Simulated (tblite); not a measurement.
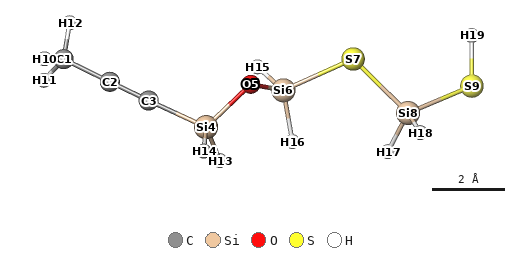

*The starting structure (ball-and-stick view, seen at a tilt; atoms are numbered from 1 in the order of the input).*

# Run report: C$_{3}$H$_{10}$OS$_{2}$Si$_{3}$, geometry relaxation (part 1 of 2)

C$_{3}$H$_{10}$OS$_{2}$Si$_{3}$, computed with GFN2-xTB geometry optimisation, gas phase (tblite 0.8.0).

It belongs to a series of runs on one base structure; here: H on Si replaced by propynyl.

### Output
```
step      E/eV     max force
  0    -744.46646    3.215
  1    -744.62765    6.299
  2    -744.87191    1.582
  3    -744.95227    0.685
  4    -745.02363    0.553
  5    -745.08711    0.702
  6    -745.13994    0.695
  7    -745.20605    0.694
  8    -745.26310    0.576
  9    -745.30116    0.387
 10    -745.32456    0.335
 11    -745.34241    0.375
 12    -745.36039    0.357
 13    -745.38187    0.427
 14    -745.39821    0.344
 15    -745.40838    0.234
 16    -745.41665    0.226
 17    -745.42597    0.240
 18    -745.43681    0.262
 19    -745.44747    0.234
 20    -745.45632    0.261
 21    -745.46376    0.236
 22    -745.47000    0.184
 23    -745.47673    0.192
 24    -745.48595    0.227
 25    -745.49651    0.241
 26    -745.50605    0.204
 27    -745.51241    0.151
 28    -745.51705    0.155
 29    -745.52281    0.177
 30    -745.52933    0.191
 31    -745.53510    0.180
 32    -745.53975    0.150
 33    -745.54403    0.160
 34    -745.54862    0.203
 35    -745.55427    0.220
 36    -745.56046    0.163
 37    -745.56435    0.131
 38    -745.56652    0.124
 39    -745.56854    0.105
 40    -745.57037    0.098
 41    -745.57275    0.111
 42    -745.57496    0.107
 43    -745.57747    0.115
 44    -745.57988    0.104
 45    -745.58204    0.121
 46    -745.58377    0.107
 47    -745.58530    0.132
 48    -745.58653    0.126
 49    -745.58812    0.103
 50    -745.58994    0.099
 51    -745.59144    0.069
 52    -745.59231    0.069
 53    -745.59333    0.063
 54    -745.59425    0.069
 55    -745.59508    0.069
 56    -745.59570    0.057
 57    -745.59625    0.062
 58    -745.59690    0.067
 59    -745.59858    0.111
 60    -745.59990    0.116
 61    -745.60144    0.095
 62    -745.60249    0.091
 63    -745.60352    0.080
 64    -745.60434    0.116
 65    -745.60515    0.079
 66    -745.60606    0.074
 67    -745.60719    0.083
 68    -745.60806    0.096
 69    -745.60948    0.098
 70    -745.61059    0.064
 71    -745.61139    0.046
 72    -745.61191    0.059
 73    -745.61244    0.077
 74    -745.61310    0.077
 75    -745.61386    0.075
 76    -745.61447    0.060
 77    -745.61515    0.072
 78    -745.61589    0.064
 79    -745.61644    0.046
 80    -745.61676    0.040
 81    -745.61705    0.048
 82    -745.61752    0.074
 83    -745.61821    0.083
 84    -745.61893    0.060
 85    -745.61935    0.044
 86    -745.61956    0.038
 87    -745.61974    0.039
 88    -745.62008    0.046
 89    -745.62047    0.049
 90    -745.62089    0.059
 91    -745.62127    0.053
 92    -745.62163    0.040
 93    -745.62192    0.036
 94    -745.62211    0.043
 95    -745.62224    0.041
 96    -745.62239    0.031
 97    -745.62262    0.045
 98    -745.62293    0.054
 99    -745.62325    0.042
100    -745.62347    0.027
101    -745.62363    0.029
102    -745.62380    0.037
103    -745.62413    0.065
104    -745.62477    0.099
105    -745.62575    0.264
106    -745.62720    0.182
107    -745.62913    0.121
108    -745.63177    0.080
109    -745.63240    0.084
110    -745.63336    0.078
111    -745.63588    0.110
112    -745.63765    0.109
113    -745.64201    0.194
114    -745.64038    0.242
115    -745.64656    0.206
116    -745.64911    0.174
117    -745.65379    0.124
118    -745.65661    0.113
119    -745.65892    0.110
120    -745.66074    0.101
121    -745.66316    0.119
122    -745.66396    0.225
123    -745.66683    0.104
124    -745.66793    0.067
125    -745.66976    0.096
126    -745.67125    0.103
127    -745.67336    0.116
128    -745.67578    0.106
129    -745.67878    0.126
130    -745.68175    0.118
131    -745.68450    0.115
132    -745.68754    0.125
133    -745.69151    0.136
134    -745.69448    0.125
135    -745.69749    0.127
136    -745.70006    0.117
137    -745.70170    0.162
138    -745.70395    0.085
139    -745.70607    0.114
140    -745.70857    0.104
141    -745.71077    0.144
142    -745.71251    0.125
143    -745.71417    0.096
144    -745.71629    0.095
145    -745.71711    0.086
146    -745.71783    0.096
147    -745.71841    0.059
148    -745.71892    0.061
149    -745.71971    0.060
150    -745.72031    0.043
151    -745.72083    0.055
152    -745.72126    0.075
153    -745.72178    0.086
154    -745.72243    0.064
155    -745.72311    0.061
156    -745.72355    0.062
157    -745.72409    0.066
158    -745.72461    0.056
159    -745.72538    0.065
160    -745.72592    0.071
161    -745.72664    0.064
162    -745.72759    0.068
163    -745.72850    0.053
164    -745.72908    0.061
165    -745.72951    0.068
166    -745.73000    0.057
167    -745.73059    0.052
168    -745.73092    0.047
169    -745.73132    0.049
170    -745.73165    0.040
171    -745.73194    0.036
172    -745.73214    0.042
173    -745.73234    0.046
174    -745.73253    0.029
175    -745.73270    0.029
176    -745.73286    0.030
177    -745.73305    0.040
178    -745.73327    0.044
179    -745.73346    0.027
180    -745.73358    0.026
181    -745.73366    0.022
182    -745.73374    0.025
183    -745.73390    0.022
184    -745.73404    0.029
185    -745.73425    0.038
186    -745.73449    0.041
187    -745.73482    0.038
188    -745.73520    0.034
189    -745.73565    0.043
190    -745.73606    0.042
191    -745.73638    0.038
192    -745.73662    0.035
193    -745.73684    0.037
194    -745.73712    0.037
195    -745.73749    0.048
196    -745.73788    0.038
197    -745.73812    0.035
198    -745.73840    0.028
199    -745.73869    0.032
200    -745.73906    0.043
201    -745.73948    0.051
202    -745.73988    0.041
203    -745.74010    0.043
204    -745.74023    0.030
205    -745.74037    0.025
206    -745.74055    0.021
207    -745.74068    0.023
208    -745.74085    0.093
209    -745.74104    0.070
210    -745.74125    0.049
211    -745.74165    0.035
212    -745.74187    0.041
213    -745.74244    0.057
214    -745.74285    0.059
215    -745.74328    0.044
216    -745.74364    0.032
217    -745.74402    0.032
218    -745.74443    0.061
219    -745.74445    0.086
220    -745.74507    0.038
221    -745.74531    0.037
222    -745.74569    0.029
223    -745.74583    0.035
224    -745.74614    0.038
225    -745.74638    0.028
226    -745.74657    0.024
227    -745.74667    0.023
228    -745.74677    0.020
229    -745.74685    0.020
230    -745.74693    0.020
231    -745.74699    0.023
232    -745.74704    0.018
233    -745.74710    0.023
234    -745.74717    0.017
235    -745.74724    0.012
236    -745.74727    0.011
237    -745.74732    0.012
238    -745.74736    0.012
239    -745.74742    0.014
240    -745.74748    0.018
241    -745.74755    0.020
242    -745.74763    0.021
243    -745.74774    0.019
244    -745.74785    0.020
245    -745.74796    0.026
246    -745.74808    0.028
247    -745.74824    0.027
248    -745.74846    0.032
249    -745.74872    0.034
250    -745.74892    0.030
251    -745.74889    0.056
252    -745.74915    0.025
253    -745.74923    0.016
254    -745.74935    0.020
255    -745.74942    0.023
256    -745.74951    0.026
257    -745.74956    0.022
258    -745.74961    0.021
259    -745.74964    0.017
260    -745.74966    0.013
261    -745.74968    0.009
```

### Trajectory as extended XYZ (Å, eV, eV/Å), 12 of the 262 frames kept, from step=0 to step=261
```
19
Properties=species:S:1:pos:R:3:forces:R:3 step=0 energy=-744.46646
C    -5.0951    1.1649   -0.6312    0.2150  -0.7440   0.5110
C    -3.8756    0.4391   -0.2607    1.3550  -0.6490   0.1710
C    -2.8500   -0.1622    0.0485   -2.5590   1.7290  -0.8930
Si   -1.3300   -1.0179    0.4992    1.3000   0.0670   0.8770
O    -0.0874    0.1054    0.9423    0.5700  -1.3520  -2.7700
Si    1.0640    0.1665   -0.3514   -0.7850   0.0200   1.5590
S     2.9470    0.9001    0.4023   -0.1810   0.1370   0.0320
Si    4.4668   -0.6288    0.2726   -0.3250  -0.2530  -0.0130
S     6.3976    0.2102   -0.2030    0.0870   1.0660   0.1210
H    -5.7941    1.0218    0.2306    0.2700   0.2700  -0.8680
H    -5.5140    0.7430   -1.5713    0.1900   0.3040   0.7080
H    -4.8571    2.2257   -0.7643   -0.1600  -0.2560   0.0360
H    -0.7729   -1.7609   -0.6479   -0.4340  -0.0440   0.1690
H    -1.6256   -1.9098    1.6227    0.2810   0.1830   0.0600
H     0.5422    1.0394   -1.4133    0.2220  -0.1480   0.3720
H     1.3463   -1.2026   -0.8444    0.1040   0.5190   0.1520
H     4.0442   -1.5167   -0.8315    0.3110   0.2720   0.2320
H     4.5669   -1.4230    1.5240    0.0220   0.4070  -0.3830
H     6.4172    1.6151   -0.0156   -0.4830  -1.5280  -0.0730
19
Properties=species:S:1:pos:R:3:forces:R:3 step=24 energy=-745.48595
C    -5.0609    1.1728   -0.6055   -0.0240   0.0490   0.0180
C    -3.8411    0.5083   -0.2217    0.1250  -0.0840  -0.0190
C    -2.8236   -0.0616    0.0871    0.1300  -0.0490   0.0540
Si   -1.3730   -1.1195    0.5182    0.0160  -0.0900   0.0170
O     0.0366   -0.2643    0.5073   -0.1160  -0.0550   0.0680
Si    1.2398    0.1369   -0.4770   -0.1620  -0.0050  -0.0200
S     2.9362    0.9342    0.5543    0.0590  -0.1020   0.0340
Si    4.4012   -0.6205    0.2931   -0.0610   0.0300   0.0270
S     6.2847    0.2640   -0.2335   -0.0820   0.0400   0.0850
H    -5.7970    1.0552    0.1851   -0.1100  -0.0040   0.0720
H    -5.4517    0.7306   -1.5211    0.0100   0.0190  -0.0220
H    -4.8845    2.2350   -0.7622    0.0240   0.0410  -0.0420
H    -1.2552   -2.1223   -0.5570    0.0090   0.0510   0.1500
H    -1.4336   -1.6732    1.8787    0.0460   0.1340  -0.1780
H     0.7965    1.2058   -1.3420   -0.0250   0.0890  -0.1050
H     1.6752   -1.0833   -1.1294    0.0210  -0.0330  -0.1290
H     4.0364   -1.4619   -0.8414    0.1110   0.0410   0.1210
H     4.4819   -1.3456    1.5592    0.0760   0.0500  -0.1320
H     6.0221    1.5184    0.1153   -0.0460  -0.1220   0.0000
19
Properties=species:S:1:pos:R:3:forces:R:3 step=47 energy=-745.58530
C    -4.9755    1.2153   -0.5676    0.0280  -0.0220  -0.0020
C    -3.7786    0.4920   -0.2030   -0.0070  -0.0150   0.0150
C    -2.7926   -0.1316    0.1031    0.0050  -0.0230   0.0050
Si   -1.3596   -1.1945    0.5697   -0.0360  -0.0090   0.0040
O     0.0165   -0.5034    0.0202   -0.0010  -0.0290  -0.0230
Si    1.2133    0.1488   -0.8126    0.0310   0.0190   0.0700
S     2.7499    0.6629    0.6091   -0.0620   0.1160  -0.0030
Si    4.3784   -0.7018    0.3678   -0.0700  -0.0290   0.0000
S     6.1377    0.4331   -0.0800    0.0230   0.0050  -0.0220
H    -5.7182    1.1125    0.2244    0.0060   0.0290  -0.0320
H    -5.3797    0.8020   -1.4918   -0.0290   0.0140   0.0030
H    -4.7563    2.2717   -0.7201    0.0150  -0.0090   0.0260
H    -1.4538   -2.4759   -0.1339    0.0110  -0.0140   0.0200
H    -1.1805   -1.2914    2.0171   -0.0020   0.0160  -0.0220
H     0.7685    1.4010   -1.3920    0.0280   0.0170   0.0030
H     1.7495   -0.8397   -1.7311    0.0100  -0.0210  -0.0240
H     4.1417   -1.5963   -0.7458    0.0310  -0.0430  -0.0640
H     4.5691   -1.3875    1.6321   -0.0010  -0.0280   0.0430
H     5.6605    1.5920    0.3423    0.0210   0.0270   0.0040
19
Properties=species:S:1:pos:R:3:forces:R:3 step=71 energy=-745.61139
C    -4.8924    1.2324   -0.5434    0.0010  -0.0060  -0.0030
C    -3.7454    0.4223   -0.2019    0.0050   0.0200  -0.0080
C    -2.7763   -0.2406    0.0737    0.0080   0.0140  -0.0010
Si   -1.3005   -1.2327    0.5607   -0.0030  -0.0250  -0.0090
O    -0.0266   -0.7619   -0.3604    0.0230  -0.0340   0.0020
Si    1.1706    0.1355   -0.9279   -0.0010   0.0390   0.0070
S     2.5695    0.5715    0.6578   -0.0220   0.0160  -0.0370
Si    4.2645   -0.7073    0.3914    0.0170   0.0060   0.0060
S     6.0129    0.4655   -0.0308    0.0020   0.0140  -0.0200
H    -5.6424    1.1763    0.2455    0.0200  -0.0150   0.0080
H    -5.3350    0.8833   -1.4758    0.0040  -0.0100  -0.0090
H    -4.5850    2.2707   -0.6649   -0.0060   0.0110  -0.0040
H    -1.4422   -2.6453    0.2080    0.0000   0.0150   0.0060
H    -0.9612   -0.9662    1.9563    0.0270  -0.0100   0.0220
H     0.6699    1.4414   -1.3121    0.0130   0.0040  -0.0220
H     1.8371   -0.6650   -1.9408   -0.0200   0.0130   0.0290
H     4.1362   -1.5910   -0.7506   -0.0420  -0.0140  -0.0060
H     4.4543   -1.3932    1.6567    0.0020  -0.0260   0.0180
H     5.5821    1.6136    0.4660   -0.0270  -0.0130   0.0220
19
Properties=species:S:1:pos:R:3:forces:R:3 step=95 energy=-745.62224
C    -4.8266    1.2239   -0.5437    0.0110  -0.0060   0.0020
C    -3.6625    0.4364   -0.2075   -0.0080   0.0060   0.0030
C    -2.6912   -0.2196    0.0769   -0.0010   0.0100   0.0210
Si   -1.2298   -1.2283    0.5723   -0.0100   0.0020  -0.0080
O     0.0183   -0.8560   -0.4286   -0.0030   0.0080  -0.0110
Si    1.1420    0.1509   -0.9670   -0.0030   0.0170   0.0080
S     2.4944    0.5988    0.6483    0.0190   0.0100  -0.0010
Si    4.1666   -0.7132    0.3918    0.0030   0.0000   0.0010
S     5.8979    0.4730   -0.0573    0.0100  -0.0140   0.0030
H    -5.5654    1.1479    0.2546    0.0050   0.0010  -0.0160
H    -5.2688    0.8632   -1.4724    0.0070   0.0020   0.0090
H    -4.5456    2.2697   -0.6670   -0.0030  -0.0040  -0.0040
H    -1.4252   -2.6480    0.2959    0.0050  -0.0400  -0.0040
H    -0.8234   -0.9076    1.9393    0.0010  -0.0010   0.0040
H     0.5839    1.4426   -1.3170   -0.0080  -0.0060  -0.0070
H     1.8485   -0.5847   -1.9983   -0.0100   0.0030  -0.0100
H     4.0133   -1.6049   -0.7413   -0.0080   0.0050   0.0040
H     4.3649   -1.4015    1.6562   -0.0090   0.0050   0.0050
H     5.4989    1.5665    0.5725    0.0010   0.0000  -0.0010
```

The GFN2-xTB geometry optimisation behind this (19 atoms in its input) needed 3.8 s on one thread of Arm Neoverse V1, with a peak memory of 0.18 GiB. The host was shared with other jobs.
